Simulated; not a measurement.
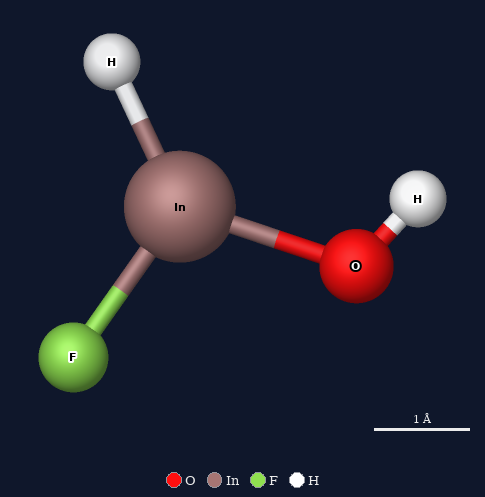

*The input geometry (ball-and-stick view, seen on its broad side). Sticks mark near contacts.*

## InH$_{2}$OF (charge +1): geometry relaxation

- system: InH$_{2}$OF, charge +1, multiplicity 2
- method: B3LYP/def2-SVP, UKS, core potentials def2-SVP

The geometry comes from this level: PBE0-D4/def2-TZVP. Figures and captions count atoms from 1; the log counts them from 0 in places.

### The input
```yaml
basis:
  gaussian:
    orbitals: def2-SVP
crystal:
  periodic: [false, false, false]
  atoms:
    - {symbol: O, position_ang: [-1.279500, -0.345900, -0.577400]}
    - {symbol: In, position_ang: [0.480100, 0.042500, 0.210000]}
    - {symbol: F, position_ang: [1.185900, -1.654700, 0.841500]}
    - {symbol: H, position_ang: [-1.725200, 0.429800, -0.925700]}
    - {symbol: H, position_ang: [1.388500, 1.454700, 0.410200]}
total_charge: 1
magnetization:
  spin_polarized: true
  initial_magnetization: 1
hamiltonian:
  xc: {name: B3LYP}
relax: {}
```

Run on 1 thread of Arm Neoverse V2, 24 GiB of memory available, shared host.

Launch command:
```bash
dft run job.yaml --threads 1 --pin off --max-ram 3480MiB --events-out events.jsonl --progress --plain --runs-dir runs
```

### What the program printed
```
The last accepted step is kept in runs//last_step.txt (removed where the run ends without a failure and the disk answers)
Functional definition: B3LYP
  name "B3LYP"
  parameter a0 = 0.2
  parameter ax = 0.72
  parameter ac = 0.81
  exchange = (1 - a0 - ax)*slater_x + ax*b88_x + a0*exact_x
  correlation = (1 - ac)*vwn_rpa_c + ac*lyp_c
753 factors; integrals over basis functions are off by at most 3.5e-4 eV
mean field evaluation 1: about -9930.1117 eV, gradient 8.1e1 eV
mean field evaluation 2: about -9614.0181 eV, gradient 2.2e2 eV
mean field evaluation 4: about -9939.1218 eV, gradient 6.6e1 eV
mean field evaluation 8: about -9957.6176 eV, gradient 1.6e0 eV
mean field evaluation 16: about -9957.6443 eV, gradient 2.7e-3 eV
mean field evaluation 32: about -9957.6592 eV, gradient 1.5e-1 eV
mean field -9957.66053752 eV, -365.9372752091 hartree, gradient 3.3e-6 eV, S^2 0.766356; 7 other end points of the search recorded, 0 dependent functions left out
the calculation of the forces begins
reference -9957.66076723 eV, -365.9372836507 hartree; 20, 19 occupied and 44, 45 virtual orbitals, 753 factors
relax step   1: F+E_penalty+E_count = -9957.66053752 eV  Δ(F+E_penalty+E_count) = +0.000e0 eV  max|allowed force component| = 2.023e0 eV/Å  Δτ_max = 0.0000 Å  (186 SCF iters, accepted)
these checks for a lower state are left out or cut short: starts, cluster_reference, orbital_swaps, neighbouring_geometries, increment
753 factors; integrals over basis functions are off by at most 3.5e-4 eV
mean field evaluation 64: about -9957.9741 eV, gradient 3.4e-1 eV
mean field -9957.99407800 eV, -365.9495325956 hartree, gradient 8.3e-6 eV, S^2 0.759057; 0 other end points of the search recorded, 0 dependent functions left out
[... from here on the field's lines of each further geometry are left out, up to the last ...]
relax step   2: F+E_penalty+E_count = -9957.99407800 eV  Δ(F+E_penalty+E_count) = -3.335e-1 eV  max|allowed force component| = 2.001e0 eV/Å  Δτ_max = 0.1931 Å  (58 SCF iters, accepted)
relax step   3: F+E_penalty+E_count = -9958.25930643 eV  Δ(F+E_penalty+E_count) = -2.652e-1 eV  max|allowed force component| = 2.607e0 eV/Å  Δτ_max = 0.1939 Å  (54 SCF iters, accepted)
relax step   4: F+E_penalty+E_count = -9958.56072041 eV  Δ(F+E_penalty+E_count) = -3.014e-1 eV  max|allowed force component| = 5.105e-1 eV/Å  Δτ_max = 0.2000 Å  (71 SCF iters, accepted)
relax step   5: F+E_penalty+E_count = -9958.60878524 eV  Δ(F+E_penalty+E_count) = -4.806e-2 eV  max|allowed force component| = 4.677e-1 eV/Å  Δτ_max = 0.1992 Å  (51 SCF iters, accepted)
relax step   6: F+E_penalty+E_count = -9958.62237201 eV  Δ(F+E_penalty+E_count) = -1.359e-2 eV  max|allowed force component| = 8.146e-2 eV/Å  Δτ_max = 0.0574 Å  (43 SCF iters, accepted)
relax step   7: F+E_penalty+E_count = -9958.60208155 eV  Δ(F+E_penalty+E_count) = +2.029e-2 eV  max|allowed force component| = 1.508e0 eV/Å  Δτ_max = 0.1970 Å  (72 SCF iters, rejected (line search))
relax step   8: F+E_penalty+E_count = -9958.63932497 eV  Δ(F+E_penalty+E_count) = -1.695e-2 eV  max|allowed force component| = 2.888e-1 eV/Å  Δτ_max = 0.0962 Å  (70 SCF iters, accepted)
relax step   9: F+E_penalty+E_count = -9958.65269706 eV  Δ(F+E_penalty+E_count) = -1.337e-2 eV  max|allowed force component| = 1.720e-1 eV/Å  Δτ_max = 0.1000 Å  (42 SCF iters, accepted)
relax step  10: F+E_penalty+E_count = -9958.65253333 eV  Δ(F+E_penalty+E_count) = +1.637e-4 eV  max|allowed force component| = 7.270e-1 eV/Å  Δτ_max = 0.1458 Å  (45 SCF iters, rejected (line search))
relax step  11: F+E_penalty+E_count = -9958.65853371 eV  Δ(F+E_penalty+E_count) = -5.837e-3 eV  max|allowed force component| = 7.755e-2 eV/Å  Δτ_max = 0.0728 Å  (83 SCF iters, accepted)
relax step  12: F+E_penalty+E_count = -9958.66205372 eV  Δ(F+E_penalty+E_count) = -3.520e-3 eV  max|allowed force component| = 2.036e-1 eV/Å  Δτ_max = 0.0732 Å  (42 SCF iters, accepted)
relax step  13: F+E_penalty+E_count = -9958.66436909 eV  Δ(F+E_penalty+E_count) = -2.315e-3 eV  max|allowed force component| = 2.429e-1 eV/Å  Δτ_max = 0.0861 Å  (91 SCF iters, accepted)
relax step  14: F+E_penalty+E_count = -9958.66595187 eV  Δ(F+E_penalty+E_count) = -1.583e-3 eV  max|allowed force component| = 9.382e-2 eV/Å  Δτ_max = 0.0352 Å  (41 SCF iters, accepted)
relax step  15: F+E_penalty+E_count = -9958.66646781 eV  Δ(F+E_penalty+E_count) = -5.159e-4 eV  max|allowed force component| = 2.599e-2 eV/Å  Δτ_max = 0.0238 Å  (40 SCF iters, accepted)
the calculation of the forces begins
reference -9958.66684705 eV, -365.9742564024 hartree; 20, 19 occupied and 44, 45 virtual orbitals, 753 factors
relax step  16: F+E_penalty+E_count = -9958.66661467 eV  Δ(F+E_penalty+E_count) = -1.469e-4 eV  max|allowed force component| = 7.721e-3 eV/Å  Δτ_max = 0.0176 Å  (45 SCF iters, accepted)
753 factors; integrals over basis functions are off by at most 4.7e-4 eV
mean field evaluation 256: about -9958.5772 eV, gradient 4.9e-1 eV
```

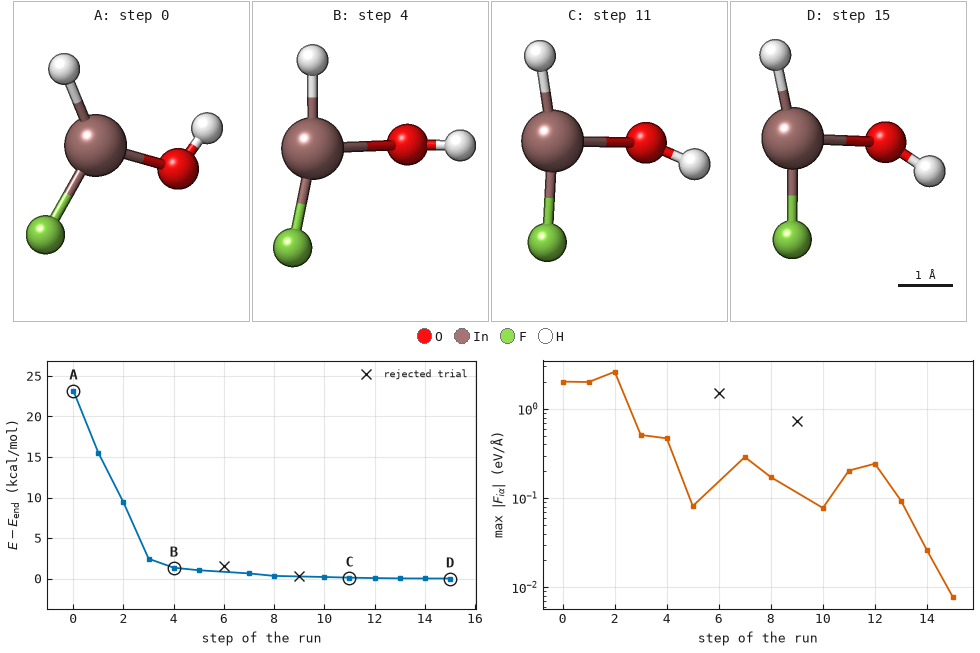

*Frames of the relaxation (ball-and-stick view, seen at a tilt) above the curves, on which the letters mark them (the first geometry is step 0 here and step 1 in the log).*

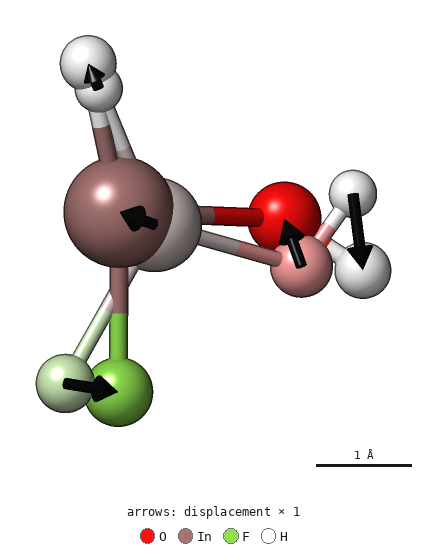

*Start (faint) and end (solid) with the displacements as black arrows, at true length (ball-and-stick view, seen at a tilt). The two geometries are laid on each other by the best rigid fit.*

H4 moves most after the best rigid fit: 0.82 Å. Largest moves by element: H 0.82 Å, F 0.63 Å, O 0.56 Å, In 0.48 Å. Among the contacts that change: O1–In2 1.966 → 2.344 Å, In2–F3 1.944 → 1.910 Å, O1–H4 0.960 → 0.990 Å, In2–H5 1.691 → 1.665 Å. Among the angles that change: F3–In2–H5 119.7° → 164.8°, O1–In2–F3 106.4° → 83.7°, O1–In2–H5 133.9° → 111.5°. The energy falls by 23.2 kcal/mol in 15 geometry steps. Largest force component: 2 eV/Å at the start, 0.0077 eV/Å at the end. The line search rejected the trial steps at points 6, 9 (counted from 0) and went back. (Atoms are counted from 1 in the order of the input.)

```
mean field -9958.66661467 eV, -365.9742478623 hartree, gradient 1.1e-5 eV, S^2 0.752887; 3 other end points of the search recorded, 0 dependent functions left out
the calculation of the forces begins
reference -9958.66684705 eV, -365.9742564024 hartree; 20, 19 occupied and 44, 45 virtual orbitals, 753 factors
Total energy: -9958.66684705 eV, -365.9742564024 hartree
Atom 0 at    -1.323117     0.132988    -0.335795 Å, force     0.001648    -0.001668     0.004560 eV/Å
Atom 1 at     0.897967     0.167849     0.413105 Å, force     0.007721     0.003023    -0.002118 eV/Å
Atom 2 at     0.701214    -1.732204     0.427876 Å, force    -0.004822     0.001099     0.000504 eV/Å
Atom 3 at    -1.694790    -0.368006    -1.104099 Å, force    -0.002162    -0.001410    -0.004280 eV/Å
Atom 4 at     1.468526     1.725773     0.557513 Å, force    -0.002386    -0.001044     0.001334 eV/Å
Dipole moment:    -0.212738     0.595382    -0.371748 e Å
```

### Trajectory as extended XYZ (Å, eV, eV/Å), 16 frames, from step=1 to step=16
```
5
Properties=species:S:1:pos:R:3:forces:R:3 step=1 energy=-9957.66054
O    -1.2795   -0.3459   -0.5774   -1.0926  -0.5232  -0.1169
In    0.4801    0.0425    0.2100    2.0226  -0.2524   0.8403
F     1.1859   -1.6547    0.8415    0.0945  -0.2570   0.0587
H    -1.7252    0.4298   -0.9257   -0.9902   0.5927  -0.8032
H     1.3885    1.4547    0.4102   -0.0344   0.4399   0.0212
5
Properties=species:S:1:pos:R:3:forces:R:3 step=2 energy=-9957.99408
O    -1.3739   -0.2620   -0.4314   -1.7171   1.5386  -1.5973
In    0.5638   -0.0098    0.2550    2.0012  -0.3861   0.9209
F     1.2567   -1.7437    0.8310   -0.3678   0.4533  -0.2998
H    -1.7573    0.4216   -1.1132    0.4813  -1.4808   1.0974
H     1.3606    1.5203    0.4171   -0.3975  -0.1250  -0.1211
5
Properties=species:S:1:pos:R:3:forces:R:3 step=3 energy=-9958.25931
O    -1.4156   -0.1052   -0.3252   -1.3444   1.2434  -2.6070
In    0.7164   -0.0442    0.3266    1.2362  -0.0396   0.6184
F     1.2548   -1.8474    0.7945   -0.4365   0.4730  -0.3066
H    -1.7821    0.3366   -1.2390    0.9003  -1.2972   2.4335
H     1.2762    1.5865    0.4017   -0.3556  -0.3797  -0.1382
5
Properties=species:S:1:pos:R:3:forces:R:3 step=4 energy=-9958.56072
O    -1.4419   -0.0777   -0.3538    0.1930   0.1941  -0.2947
In    0.8923   -0.0095    0.4152   -0.0156  -0.4391   0.1286
F     1.1599   -1.8866    0.7455   -0.2228   0.5105  -0.1843
H    -1.7907    0.2706   -1.2242    0.1202  -0.2392   0.3883
H     1.2301    1.6296    0.3759   -0.0747  -0.0264  -0.0380
5
Properties=species:S:1:pos:R:3:forces:R:3 step=5 energy=-9958.60879
O    -1.3484    0.0951   -0.3207    0.0529  -0.0627  -0.0693
In    0.9205   -0.0250    0.4341   -0.0695   0.4677  -0.0349
F     1.0955   -1.8937    0.6874   -0.0622  -0.2375  -0.0179
H    -1.7739    0.1170   -1.2159    0.0283  -0.0509   0.0984
H     1.1561    1.6330    0.3737    0.0505  -0.1165   0.0236
5
Properties=species:S:1:pos:R:3:forces:R:3 step=6 energy=-9958.62237
O    -1.3391    0.0966   -0.3117    0.0579  -0.0514   0.0586
In    0.9081    0.0033    0.4501    0.0092   0.0137  -0.0463
F     1.0523   -1.8860    0.6504   -0.0815   0.0713  -0.0193
H    -1.7554    0.0671   -1.2071   -0.0452  -0.0468  -0.0486
H     1.1839    1.6454    0.3769    0.0595   0.0132   0.0556
5
Properties=species:S:1:pos:R:3:forces:R:3 step=7 energy=-9958.60208 accepted=F
O    -1.2929    0.1535   -0.3073   -0.8910  -0.5271  -1.5081
In    0.9285    0.0609    0.4374   -0.0053  -0.2438   0.0119
F     0.9115   -1.8503    0.5679   -0.0020   0.2976  -0.0248
H    -1.7609   -0.1286   -1.1857    0.7893   0.4547   1.4803
H     1.2636    1.6910    0.4463    0.1089   0.0185   0.0407
5
Properties=species:S:1:pos:R:3:forces:R:3 step=8 energy=-9958.63933
O    -1.3341    0.0566   -0.3117    0.1340   0.0146   0.2029
In    0.9146    0.0486    0.4347   -0.0190  -0.2400   0.0153
F     0.9688   -1.8571    0.6125   -0.0449   0.2888  -0.0490
H    -1.7594   -0.0011   -1.1976   -0.1089  -0.0645  -0.1943
H     1.2598    1.6793    0.4207    0.0389   0.0011   0.0251
5
Properties=species:S:1:pos:R:3:forces:R:3 step=9 energy=-9958.65270
O    -1.3177    0.0608   -0.3163    0.0343   0.0331   0.0749
In    0.9176    0.0847    0.4318   -0.0151  -0.1306   0.0024
F     0.8891   -1.8222    0.5632   -0.0107   0.1720  -0.0256
H    -1.7640   -0.0979   -1.1826   -0.0329  -0.0565  -0.0695
H     1.3248    1.7011    0.4624    0.0244  -0.0180   0.0178
5
Properties=species:S:1:pos:R:3:forces:R:3 step=10 energy=-9958.65253 accepted=F
O    -1.3089    0.1110   -0.3316   -0.4351  -0.3026  -0.7165
In    0.9163    0.1217    0.4211    0.0206   0.0679   0.0129
F     0.8098   -1.7811    0.5060   -0.0120   0.0074  -0.0156
H    -1.7701   -0.2416   -1.1589    0.4344   0.2918   0.7270
H     1.4027    1.7164    0.5220   -0.0079  -0.0646  -0.0078
5
Properties=species:S:1:pos:R:3:forces:R:3 step=11 energy=-9958.65853
O    -1.3211    0.0980   -0.3210   -0.0110  -0.0023  -0.0069
In    0.9116    0.0992    0.4275    0.0119  -0.0419   0.0061
F     0.8581   -1.8059    0.5352   -0.0222   0.0775  -0.0187
H    -1.7549   -0.1689   -1.1694    0.0058  -0.0255   0.0089
H     1.3561    1.7041    0.4862    0.0154  -0.0079   0.0106
5
Properties=species:S:1:pos:R:3:forces:R:3 step=12 energy=-9958.66205
O    -1.3201    0.1205   -0.3282   -0.1056  -0.0915  -0.1960
In    0.9121    0.1186    0.4259   -0.0026   0.0040  -0.0073
F     0.8127   -1.7852    0.5018   -0.0153   0.0276  -0.0088
H    -1.7463   -0.2395   -1.1520    0.1129   0.0717   0.2036
H     1.3915    1.7121    0.5112    0.0106  -0.0117   0.0085
5
Properties=species:S:1:pos:R:3:forces:R:3 step=13 energy=-9958.66437
O    -1.3185    0.1316   -0.3423   -0.1314  -0.1391  -0.2289
In    0.9079    0.1482    0.4163    0.0017   0.0073   0.0026
F     0.7535   -1.7546    0.4629   -0.0100   0.0250  -0.0087
H    -1.7367   -0.3209   -1.1257    0.1512   0.1355   0.2429
H     1.4436    1.7221    0.5474   -0.0116  -0.0288  -0.0079
5
Properties=species:S:1:pos:R:3:forces:R:3 step=14 energy=-9958.66595
O    -1.3189    0.1342   -0.3380   -0.0598  -0.0605  -0.0866
In    0.9017    0.1562    0.4238    0.0105   0.0182  -0.0332
F     0.7273   -1.7446    0.4415   -0.0082  -0.0093   0.0111
H    -1.7123   -0.3429   -1.1142    0.0596   0.0571   0.0938
H     1.4520    1.7235    0.5455   -0.0021  -0.0055   0.0150
5
Properties=species:S:1:pos:R:3:forces:R:3 step=15 energy=-9958.66647
O    -1.3276    0.1248   -0.3264    0.0089  -0.0132  -0.0260
In    0.8996    0.1647    0.4116   -0.0067   0.0144   0.0087
F     0.7067   -1.7350    0.4345   -0.0031  -0.0119  -0.0053
H    -1.6922   -0.3533   -1.1133   -0.0008   0.0092   0.0243
H     1.4633    1.7252    0.5523    0.0017   0.0015  -0.0018
5
Properties=species:S:1:pos:R:3:forces:R:3 step=16 energy=-9958.66662
O    -1.3231    0.1330   -0.3358    0.0016  -0.0017   0.0046
In    0.8980    0.1678    0.4131    0.0077   0.0030  -0.0021
F     0.7012   -1.7322    0.4279   -0.0048   0.0011   0.0005
H    -1.6948   -0.3680   -1.1041   -0.0022  -0.0014  -0.0043
H     1.4685    1.7258    0.5575   -0.0024  -0.0010   0.0013
```

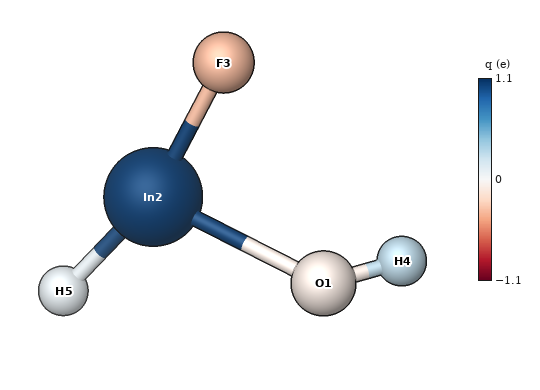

*Mulliken charges, as the colour of each atom (ball-and-stick view, seen at a tilt; atoms are numbered from 1 in the order of the input).*

By element: O −0.08, In +1.05, F −0.34 and H +0.09 to +0.28 e.

### Summary

```tsv
quantity	value
outcome	converged
total energy	−365.974256 hartree
basis functions	64
largest force	0.009 eV/Å
⟨S²⟩	0.753
SCF solution under orbital rotations	stable
wall time	69 s
peak memory	0.18 GiB
```
